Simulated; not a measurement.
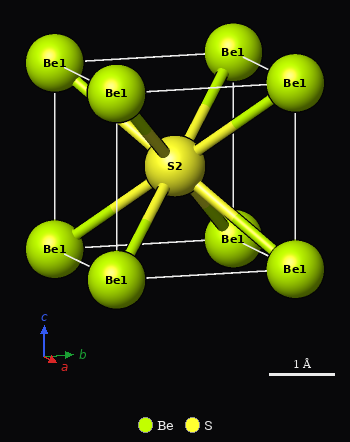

Fig. 1: The input geometry (ball-and-stick view of the cell of the calculation, seen slightly off an axis; atoms are numbered from 1 in the order of the input). An atom can appear more than once, as a periodic image.

# Single-point calculation, with input and output: BeS

The run: single-point calculation of BeS (2 atoms in the cell). Method and program: DFT, PBE, plane waves, PAW, no spin polarisation.

The structure was built on a prototype by a generator. The geometry comes from this level: r2SCAN. It belongs to a series of runs on one base structure; here: scf.occupations = gaussian 0.001. Figures and captions count atoms from 1; the log counts them from 0 in places.

Input:
```yaml
crystal:
  lattice:
    - [2.9413850405, 0.0, 0.0]
    - [0.0, 2.9413850405, 0.0]
    - [0.0, 0.0, 2.9413850405]
  atoms:
    - { symbol: Be, position: [0.0, 0.0, 0.0] }
    - { symbol: S, position: [0.5, 0.5, 0.5] }
kpoints:
  mp_grid: { grid: [6, 6, 6] }
hamiltonian:
  xc: pbe
scf:
  occupations: { method: gaussian, width: 0.001 }
  n_extra_bands: 4
output:
  forces: true
  stress: true
  eigenvalues: true
```

Launch command:
```bash
dft run input.yaml --threads 4 --pin off --max-ram 3686MiB --backend cpu --events-out ev --progress --plain --runs-dir out
```

Log:
```
scf.n_extra_bands = 4 over 4 filled bands (N_el = 8.0): the run solves 8 bands
Engine: dft, aarch64-unknown-linux-gnu
Pseudopotentials: kind: paw
Pseudopotential: Be, paw, valence charge 2, recommended cutoff 420 eV (normal), Be.paw
Pseudopotential: S, paw, valence charge 6, recommended cutoff 420 eV (normal), S.paw
Functional definition: PBE
  parameter kappa = 0.804
  parameter beta = 0.06672455060314922
  exchange = pbe_x(kappa = kappa, mu = beta*pi^2/3)
  correlation = pbe_c(beta = beta)
Crystal: 2 atoms, lattice volume = 25.448 Å³
Basis set: ecut = 420 eV, 485 PW (Γ), exchange–correlation on 40×40×40 points (8 copies of the dense FFT grid, shifted against one another)
Bands: 8, of which v1, the nominal top of the filled ones, is band 4 counted from 1 (3 counted from 0)
Symmetry: 48 space group operations
Space group: Pm-3m (ITA 221), of the structure as read, at distance tolerance 2.9e-5 Å
k-points: 20 of 216
Non-local potential: Be, projectors of the file, l = 0: 2, l = 1: 2, l = 2: 1
Non-local potential: S, projectors of the file, l = 0: 2, l = 1: 2, l = 2: 2
PAW form: soft (Blöchl's): semilocal exchange-correlation on the pseudo side does not see the compensation charge
PAW one-centre angular grid: Be, 110 points (default); XC on 64 Gauss nodes
PAW one-centre angular grid: S, 110 points (default); XC on 64 Gauss nodes
Initial density: superposition of atomic densities (neutral atoms: chi_scale 0, normalization atom), corrected by the library's trained network
Initial wavefunctions: pseudopotential atomic-orbital guess
Functional: x = pbe(κ = 0.804, μ = 0.2195149727645171), c = pbe(β = 0.06672455060314922)
SCF iter   1: F=—  HF=-993.942031 eV  |F-HF|=—  |Δ(HF+E_count)|=         —  Δρ=4.38e-3  dr2=8.46e-3  ethr=1.77e-3  ⟨swp⟩=7.0  Hψ=1272  notcnv=0
preconditioner: auto → none  [insulator: Δε(μ)=0.156 eV  Ē_g=11.286 eV  σ=0.001 eV  W_gap=0.63  n_scr=6 (ndim 8)  ℏωp=20.8 eV  f_vac=0.000  D(μ)=119.17/eV (n_scr^D=3910)  ε∞_Penn≈4.4]
SCF iter   2: F=—  HF=-993.939110 eV  |F-HF|=—  |Δ(HF+E_count)|=   2.92e-3  Δρ=1.31e-3  dr2=2.79e-4  ethr=1.06e-4  ⟨swp⟩=2.0  Hψ=392  notcnv=0  defer=3
SCF iter   3: F=—  HF=-993.939080 eV  |F-HF|=—  |Δ(HF+E_count)|=   3.00e-5  Δρ=5.89e-4  dr2=5.45e-5  ethr=3.49e-6  ⟨swp⟩=2.8  Hψ=278  notcnv=0  defer=3
SCF iter   4: F=—  HF=-993.939278 eV  |F-HF|=—  |Δ(HF+E_count)|=   1.98e-4  Δρ=2.05e-4  dr2=6.63e-6  ethr=6.81e-7  ⟨swp⟩=2.0  Hψ=232  notcnv=0  defer=3
SCF iter   5: F=—  HF=-993.939278 eV  |F-HF|=—  |Δ(HF+E_count)|=   6.94e-7  Δρ=3.49e-5  dr2=1.89e-7  ethr=8.29e-8  ⟨swp⟩=2.9  Hψ=283  notcnv=0  defer=3
SCF iter   6: F=-993.939278 eV  HF=-993.939278 eV  |F-HF|=6.03e-11  |Δ(HF+E_count)|=   2.50e-8  Δρ=2.90e-6  dr2=1.37e-9  ethr=1.25e-9  ⟨swp⟩=4.2  Hψ=456  notcnv=0
SCF 1 converged in 6 iterations: F = -993.939278 eV  dr2 = 1.37e-9
  greatest PAW one-centre occupation: 0.875 electrons in one spin orbital (limit 2), on the S atom at site 1 (counted from 0), in its partial waves of l = 0
SCF converged after 6 iterations
Free energy (F): -993.939278 eV
Harris-Foulkes:  -993.939278 eV  (|F-HF|=6.03e-11)
Internal energy: -993.939219 eV  (E = F + TS)
E sigma→0 (E₀):  -993.939248 eV
Entropy (-TS):   -0.000060 eV (-0.030 meV/atom)
Fermi energy:    8.697382 eV
--- Per-component energies (eV) ---
  E_band       = 18.979025
  E_kinetic    = 124.154307
  E_local      = -76.705283  (includes V_loc(G=0)·N_el)
  E_nonlocal   = 32.965362
  E_hartree    = 25.854657
  E_xc         = -115.825473
  E_vxc        = -107.037428  (∫ρ·V_xc dr)
  E_paw        = -659.470320  (= ΣΔE_a)
  E_vpaw       = -6.107237  (= ΣTr[D̂ρ^β])
  E_aug_tail   = 0.000001  (compensation charges beyond the density's cutoff)
  E_ewald      = -324.912471
  E_smearing   = -0.000060  (= −TS)
  E_closure    = -0.000000  (closes the sum)
  Σ components = -993.939278   (vs F -993.939278, Δ=0.00e0)
--- Forces (eV/Å), atoms counted from 1 ---
  atom   1  Be    -0.00000000     0.00000000     0.00000000
  atom   2  S      0.00000000    -0.00000000     0.00000000
  max |Σ_I F_I| component: 5.42e-31 eV/Å
--- Stress (GPa, compression-positive) ---
       -2.275685      -0.000000       0.000000
        0.000000      -2.275685       0.000000
       -0.000000       0.000000      -2.275685
  P = ⅓ Tr σ = -2.2757 GPa (-22.757 kbar)
--- Band table (eV; the first three rows and the last of 20) ---
  k-point 0: bands = ["-7.2807", "7.0641", "7.0641", "7.0641", "10.3717", "13.7959", "13.7959", "18.7308"]
  k-point 1: bands = ["-6.9473", "4.6142", "7.3816", "7.3816", "11.1741", "14.2097", "16.0688", "17.4358"]
  k-point 2: bands = ["-6.0927", "1.5730", "8.1910", "8.1910", "11.8658", "15.1646", "15.1646", "15.3453"]
  k-point 19: bands = ["-2.1060", "4.3216", "4.3216", "4.3216", "8.2816", "8.2816", "8.2816", "12.6753"]
```

Key numbers:

- outcome: converged
- space group (tolerance 0.01 Å): Pm-3m (221)
- electrons treated: 8
- free energy: −993.9393 eV
- Fermi energy: 8.697 eV
- band gap: none (metallic)
- pressure: −2.28 GPa
- largest force (length of the vector): under 0.001 eV/Å
- hardware: 4 threads of Arm Neoverse N1, 112 GiB of memory available, shared host
- peak memory: 0.25 GiB

Remarks:

Settings chosen away from the usual ones: scf.occupations = gaussian 0.001.

Timing: the run behind this (2 atoms in its input) took 0.38 s of wall time on 4 threads of Arm Neoverse N1. The machine was shared, so the time is rough. The program was a development build.
